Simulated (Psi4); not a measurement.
## SiPH₅O₂ (charge +1): single-point calculation

SiPH₅O₂, charge +1, multiplicity 2, computed with MP2/cc-pCVDZ, UHF (Psi4 1.11).

The geometry is that of the parent species in another charge or spin state. The geometry comes from this level: PBE0-D4/def2-TZVP.

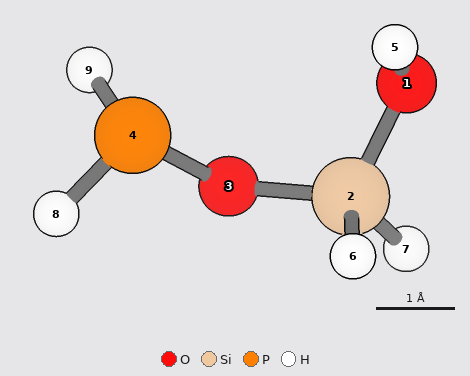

**Figure 1.** The structure (ball-and-stick view, seen at a tilt; atoms are numbered from 1 in the order of the input).

## Input (h5o2psi.dat)
```
memory 1.6 GB

molecule {
  1 2
  O     -0.58184667     2.16241360    -3.10463105
  Si     1.54522905     1.06202608    -1.14592992
  O      0.57145318    -1.47039590     0.38134673
  P     -1.78049995    -1.57773234     2.41431410
  H     -1.88726948     3.22557352    -2.43888054
  H      2.21211340     3.03357735     0.73944983
  H      3.71236697     0.23338118    -2.68548980
  H     -0.57806722    -3.00636529     4.35128337
  H     -3.04623851    -3.74978355     1.45622295
  units bohr
  symmetry c1
}

set {
  reference uhf
  puream true
  scf_type df
  num_frozen_docc 2
  maxiter 100
}

E = energy("mp2/cc-pCVDZ")
```

Launch command:
```bash
psi4 -n 1 h5o2psi.dat h5o2psi.out
```

## Output
```
Psi4 1.11 release

   => Loading Basis Set <=

    Name: CC-PCVDZ
    Role: ORBITAL
    Keyword: BASIS

         ---------------------------------------------------------
                                   SCF
                              UHF Reference
                        1 Threads,   1525 MiB Core
         ---------------------------------------------------------

  ==> Geometry <==

    Molecular point group: c1
    Full point group: C1

    Geometry (in Bohr), charge = 1, multiplicity = 2:

       Center              X                  Y                   Z               Mass
    ------------   -----------------  -----------------  -----------------  -----------------
         O           -0.460277881549     2.249442429199    -3.110838726186    15.994914619570
         SI           1.666797838451     1.149054909199    -1.152137596186    27.976926534650
         O            0.693021968451    -1.383367070801     0.375139053814    15.994914619570
         P           -1.658931161549    -1.490703510801     2.408106423814    30.973761998420
         H           -1.765700691549     3.312602349199    -2.445088216186     1.007825032230
         H            2.333682188451     3.120606179199     0.733242153814     1.007825032230
         H            3.833935758451     0.320410009199    -2.691697476186     1.007825032230
         H           -0.456498431549    -2.919336460801     4.345075693814     1.007825032230
         H           -2.924669721549    -3.662754720801     1.450015273814     1.007825032230

  Running in c1 symmetry.

  Rotational constants: A =      0.37122  B =      0.08085  C =      0.07130 [cm^-1]
  Rotational constants: A =  11128.77017  B =   2423.90215  C =   2137.53082 [MHz]
  Nuclear repulsion =  233.152845786720434

  Charge       = 1
  Multiplicity = 2
  Electrons    = 49
  Nalpha       = 25
  Nbeta        = 24

  ==> Algorithm <==

  SCF Algorithm Type is DF.
  DIIS enabled.
  MOM disabled.
  Fractional occupation disabled.
  Guess Type is SAD.
  Energy threshold   = 1.00e-08
  Density threshold  = 1.00e-08
  Integral threshold = 1.00e-12

  ==> Primary Basis <==

  Basis Set: CC-PCVDZ
    Blend: CC-PCVDZ
    Number of shells: 53
    Number of basis functions: 115
    Number of Cartesian functions: 121
    Spherical Harmonics?: true
    Max angular momentum: 2

   => Loading Basis Set <=

    Name: (CC-PCVDZ AUX)
    Role: JKFIT
    Keyword: DF_BASIS_SCF

  ==> Integral Setup <==

  DFHelper Memory: AOs need 0.051 GiB; user supplied 1.118 GiB.
  SCF_SUBTYPE=INCORE selected. In-core MEM_DF algorithm will be used.
  Using in-core AOs.

  ==> MemDFJK: Density-Fitted J/K Matrices <==

    J tasked:                   Yes
    K tasked:                   Yes
    wK tasked:                   No
    Memory [MiB]:              1144
    Algorithm:                 Core
    Schwarz Cutoff:           1E-12
    Mask sparsity (%):       6.6541
    Fitting Condition:        1E-10

   => Auxiliary Basis Set <=

  Basis Set: (CC-PCVDZ AUX)
    Blend: DEF2-UNIVERSAL-JKFIT
    Number of shells: 156
    Number of basis functions: 500
    Number of Cartesian functions: 596
    Spherical Harmonics?: true
    Max angular momentum: 4

  Minimum eigenvalue in the overlap matrix is 1.2726257442E-02.
  Reciprocal condition number of the overlap matrix is 3.1151339849E-03.
    Using symmetric orthogonalization.

  ==> Pre-Iterations <==

  SCF Guess: Superposition of Atomic Densities via on-the-fly atomic UHF (no occupation information).

   -------------------------
    Irrep   Nso     Nmo
   -------------------------
     A        115     115
   -------------------------
    Total     115     115
   -------------------------

  ==> Iterations <==

                           Total Energy        Delta E     RMS |[F,P]|

   @DF-UHF iter SAD:  -781.50908352707484   -7.81509e+02   0.00000e+00
   @DF-UHF iter   1:  -781.89580470342753   -3.86721e-01   5.05920e-03 ADIIS/DIIS
   @DF-UHF iter   2:  -782.01358491074359   -1.17780e-01   3.14772e-03 ADIIS/DIIS
   @DF-UHF iter   3:  -782.06018716700100   -4.66023e-02   5.32719e-04 ADIIS/DIIS
   @DF-UHF iter   4:  -782.06271084465402   -2.52368e-03   1.83177e-04 ADIIS/DIIS
   @DF-UHF iter   5:  -782.06309550462265   -3.84660e-04   8.55616e-05 DIIS
   @DF-UHF iter   6:  -782.06322199312581   -1.26489e-04   4.94047e-05 DIIS
   @DF-UHF iter   7:  -782.06329753575301   -7.55426e-05   2.85052e-05 DIIS
   @DF-UHF iter   8:  -782.06333913208528   -4.15963e-05   1.62475e-05 DIIS
   @DF-UHF iter   9:  -782.06335518192395   -1.60498e-05   8.23387e-06 DIIS
   @DF-UHF iter  10:  -782.06335950659320   -4.32467e-06   3.72230e-06 DIIS
   @DF-UHF iter  11:  -782.06336037719279   -8.70600e-07   1.22408e-06 DIIS
   @DF-UHF iter  12:  -782.06336044763759   -7.04448e-08   3.72741e-07 DIIS
   @DF-UHF iter  13:  -782.06336045139085   -3.75326e-09   1.31909e-07 DIIS
   @DF-UHF iter  14:  -782.06336045191063   -5.19776e-10   5.69496e-08 DIIS
   @DF-UHF iter  15:  -782.06336045201249   -1.01863e-10   3.05643e-08 DIIS
   @DF-UHF iter  16:  -782.06336045204284   -3.03544e-11   1.80354e-08 DIIS
   @DF-UHF iter  17:  -782.06336045205762   -1.47793e-11   1.09360e-08 DIIS
   @DF-UHF iter  18:  -782.06336045206501   -7.38964e-12   6.54707e-09 DIIS
  Energy and wave function converged.

  ==> Post-Iterations <==

   @Spin Contamination Metric:   1.407571485E-02
   @S^2 Expected:                7.500000000E-01
   @S^2 Observed:                7.640757149E-01
   @S   Expected:                5.000000000E-01
   @S   Observed:                5.000000000E-01

    Orbital Energies [Eh]
    ---------------------

    Alpha Occupied:

       1A    -80.331450     2A    -69.010889     3A    -20.843984
       4A    -20.724607     5A     -7.865207     6A     -6.353435
       7A     -5.768634     8A     -5.756282     9A     -5.756029
      10A     -4.461710    11A     -4.459895    12A     -4.458699
      13A     -1.633396    14A     -1.507703    15A     -1.156216
      16A     -0.955247    17A     -0.892899    18A     -0.880080
      19A     -0.866433    20A     -0.777491    21A     -0.748434
      22A     -0.727677    23A     -0.698913    24A     -0.672525
      25A     -0.627752

    Alpha Virtual:

      26A     -0.121909    27A     -0.095225    28A     -0.028384
      29A      0.014801    30A      0.050380    31A      0.082966
      32A      0.089392    33A      0.114529    34A      0.210610
      35A      0.249516    36A      0.270125    37A      0.276979
      38A      0.299443    39A      0.321159    40A      0.333301
      41A      0.356886    42A      0.393765    43A      0.406729
      44A      0.434469    45A      0.464441    46A      0.485814
      47A      0.494714    48A      0.526794    49A      0.549634
      50A      0.651993    51A      0.739510    52A      0.801298
      53A      0.847961    54A      0.859493    55A      0.910017
      56A      0.944924    57A      1.116140    58A      1.163526
      59A      1.189536    60A      1.211489    61A      1.242828
      62A      1.345267    63A      1.359794    64A      1.365256
      65A      1.424569    66A      1.469344    67A      1.497789
      68A      1.527652    69A      1.582472    70A      1.638098
      71A      1.698916    72A      1.761671    73A      1.826592
      74A      1.939774    75A      2.013167    76A      2.018926
      77A      2.021983    78A      2.145137    79A      2.298034
      80A      2.724256    81A      2.763509    82A      2.812923
      83A      2.969870    84A      3.029905    85A      3.114452
      86A      3.140823    87A      3.160625    88A      3.288589
      89A      3.879125    90A      7.015575    91A      7.077271
      92A      7.270908    93A      8.471789    94A      8.577276
      95A      8.730149    96A     10.265256    97A     10.268652
      98A     10.274779    99A     10.277326   100A     10.279487
     101A     11.443144   102A     11.788959   103A     11.793054
     104A     11.798347   105A     11.824278   106A     11.838902
     107A     13.831036   108A     34.308385   109A     34.419855
     110A     39.072486   111A     39.080181   112A     39.143820
     113A     39.206069   114A     39.326800   115A     39.722263

    Beta Occupied:

       1A    -80.323938     2A    -69.010920     3A    -20.833277
       4A    -20.724785     5A     -7.855539     6A     -6.353454
       7A     -5.753719     8A     -5.752141     9A     -5.740613
      10A     -4.461874    11A     -4.459949    12A     -4.458750
      13A     -1.601764    14A     -1.507782    15A     -1.107270
      16A     -0.936189    17A     -0.871516    18A     -0.855609
      19A     -0.813456    20A     -0.763381    21A     -0.732024
      22A     -0.695776    23A     -0.671637    24A     -0.625726

    Beta Virtual:

      25A     -0.286891    26A     -0.088475    27A     -0.053034
      28A     -0.019824    29A      0.017233    30A      0.054923
      31A      0.085052    32A      0.093173    33A      0.116655
      34A      0.216779    35A      0.254429    36A      0.277382
      37A      0.316926    38A      0.332431    39A      0.338735
      40A      0.350840    41A      0.376681    42A      0.406982
      43A      0.417109    44A      0.446802    45A      0.477124
      46A      0.501092    47A      0.509628    48A      0.541641
      49A      0.559120    50A      0.669140    51A      0.740989
      52A      0.809087    53A      0.867383    54A      0.875768
      55A      0.912422    56A      0.949330    57A      1.125182
      58A      1.170085    59A      1.205198    60A      1.221975
      61A      1.243738    62A      1.356386    63A      1.364960
      64A      1.377330    65A      1.427590    66A      1.469739
      67A      1.500732    68A      1.536979    69A      1.589189
      70A      1.644831    71A      1.699735    72A      1.763579
      73A      1.831628    74A      1.941440    75A      2.015590
      76A      2.029283    77A      2.030761    78A      2.145599
      79A      2.298020    80A      2.745213    81A      2.792752
      82A      2.822956    83A      2.972283    84A      3.031426
      85A      3.120765    86A      3.141112    87A      3.183818
      88A      3.288675    89A      3.879034    90A      7.015558
      91A      7.077230    92A      7.270977    93A      8.503251
      94A      8.580402    95A      8.731930    96A     10.265227
      97A     10.268631    98A     10.274758    99A     10.277296
     100A     10.279478   101A     11.443185   102A     11.793824
     103A     11.795283   104A     11.802536   105A     11.828198
     106A     11.842278   107A     13.843272   108A     34.313813
     109A     34.421364   110A     39.074442   111A     39.092042
     112A     39.146354   113A     39.206026   114A     39.328615
     115A     39.722272

    Final Occupation by Irrep:
              A
    DOCC [    24 ]
    SOCC [     1 ]
    NA   [    25 ]
    NB   [    24 ]

  @DF-UHF Final Energy:  -782.06336045206501

   => Energetics <=

    Nuclear Repulsion Energy =            233.1528457867204338
    One-Electron Energy =               -1535.5857346599507309
    Two-Electron Energy =                 520.3695284211652279
    Total Energy =                       -782.0633604520650124

  UHF NO Occupations:
  HONO-2 :   23  A 1.9989554
  HONO-1 :   24  A 1.9943577
  HONO-0 :   25  A 1.0000000
  LUNO+0 :   26  A 0.0056423
  LUNO+1 :   27  A 0.0010446
  LUNO+2 :   28  A 0.0001671
  LUNO+3 :   29  A 0.0001062

Computation Completed

Properties will be evaluated at   0.000000,   0.000000,   0.000000 [a0]

Properties computed using the SCF density matrix

 Multipole Moments:

 ------------------------------------------------------------------------------------
     Multipole            Electronic (a.u.)      Nuclear  (a.u.)        Total (a.u.)
 ------------------------------------------------------------------------------------

 L = 1.  Multiply by 2.5417464519 to convert [e a0] to [Debye]
 Dipole X            :         -2.9064746            1.3339041           -1.5725705
 Dipole Y            :         -1.6098195            0.8263463           -0.7834732
 Dipole Z            :          2.9000668           -0.5023799            2.3976869
 Magnitude           :                                                    2.9724923

 ------------------------------------------------------------------------------------

	total time  =          3 seconds =       0.05 minutes

  //>>>>>>>>>>>>>>>>>>>>>>>>>>>>>>>>>>>//
  //               DFMP2               //
  //<<<<<<<<<<<<<<<<<<<<<<<<<<<<<<<<<<<//

   => Loading Basis Set <=

    Name: (CC-PCVDZ AUX)
    Role: RIFIT
    Keyword: DF_BASIS_MP2

	 --------------------------------------------------------
	                          DF-MP2
	      2nd-Order Density-Fitted Moller-Plesset Theory
	              UMP2 Wavefunction,   1 Threads

	 --------------------------------------------------------

	 --------------------------------------------------------
	                 NBF =   115, NAUX =   896
	 --------------------------------------------------------
	   CLASS    FOCC     OCC    AOCC    AVIR     VIR    FVIR
	   ALPHA       2      25      23      90      90       0
	    BETA       2      24      22      91      91       0
	 --------------------------------------------------------

	-----------------------------------------------------------
	 ==================> DF-MP2 Energies <====================
	-----------------------------------------------------------
	 Reference Energy          =    -782.0633604520650124 [Eh]
	 Singles Energy            =      -0.0000000000000000 [Eh]
	 Same-Spin Energy          =      -0.2610905017549454 [Eh]
	 Opposite-Spin Energy      =      -0.7843412915014166 [Eh]
	 Correlation Energy        =      -1.0454317932563622 [Eh]
	 Total Energy              =    -783.1087922453214105 [Eh]
	-----------------------------------------------------------
	 ================> DF-SCS-MP2 Energies <==================
	-----------------------------------------------------------
	 SCS Same-Spin Scale       =       0.3333333333333333 [-]
	 SCS Opposite-Spin Scale   =       1.2000000000000000 [-]
	 SCS Same-Spin Energy      =      -0.0870301672516485 [Eh]
	 SCS Opposite-Spin Energy  =      -0.9412095498016999 [Eh]
	 SCS Correlation Energy    =      -1.0282397170533484 [Eh]
	 SCS Total Energy          =    -783.0916001691183510 [Eh]
	-----------------------------------------------------------

	total time  =          2 seconds =       0.03 minutes

    Psi4 run time: 0:00:05.52
```

## Key numbers

```tsv
quantity	value
outcome	converged
total energy	−783.108792 hartree
SCF energy	−782.063360 hartree
MP2 energy	−783.108792 hartree
correlation energy	−1.045432 hartree
basis functions	115
⟨S²⟩	0.764
hardware	1 thread of AMD EPYC (Zen 3), 24 GiB of memory available, shared host
wall time	6.9 s
peak memory	0.35 GiB
```
